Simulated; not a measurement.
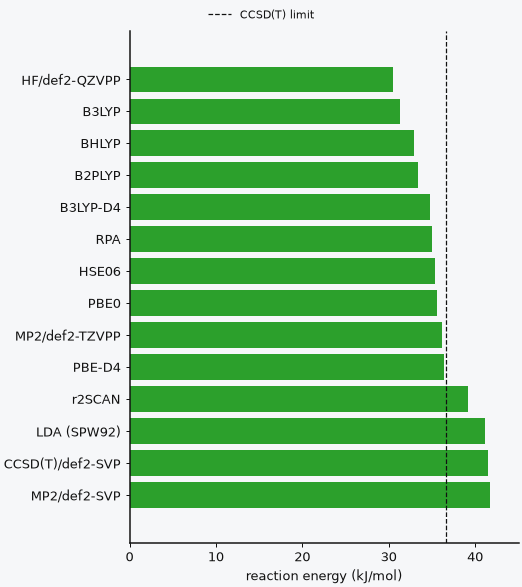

Electronic reaction energy of SiHSeF₃ (F[Si](F)(F)[SeH]) + PH₃ (P) → PH₃Se (P[SeH]) + SiHF₃ (F[SiH](F)F) (SMILES in brackets) at several levels (functionals in def2-TZVPP unless a basis is named), isolated molecules at PBE0-D4 triple-zeta geometries, minima by their frequencies, no zero-point or thermal terms. The line is frozen-core CCSD(T) at the basis limit (MP2 extrapolated from triple and quadruple zeta, plus CCSD(T) less MP2 in a smaller set). B2PLYP and RPA hold a correlation term that converges slowly with the basis, so part of the distance to the limit is basis error. No dispersion term is added to B3LYP, BHLYP, B2PLYP, HSE06, PBE0 and r2SCAN. The distance of MP2/def2-TZVPP, CCSD(T)/def2-SVP and MP2/def2-SVP to the limit includes basis error.

What do zero-point energy and temperature add?

Answer. Zero-point change 5.0 kJ/mol; at 298.15 K and 1 bar the CCSD(T) limit plus thermal terms gives an enthalpy of reaction of 38.7 and a free energy of 38.0 kJ/mol (harmonic PBE0-D4 modes, ideal gas).

What range do the values span, the line included?

Answer. From 30.5 kJ/mol (HF/def2-QZVPP) to 41.7 kJ/mol (MP2/def2-SVP).

Known limits of this run: no scalar relativity up to krypton; outer-core shells are correlated without core-valence functions, which makes the correlated values less sure.
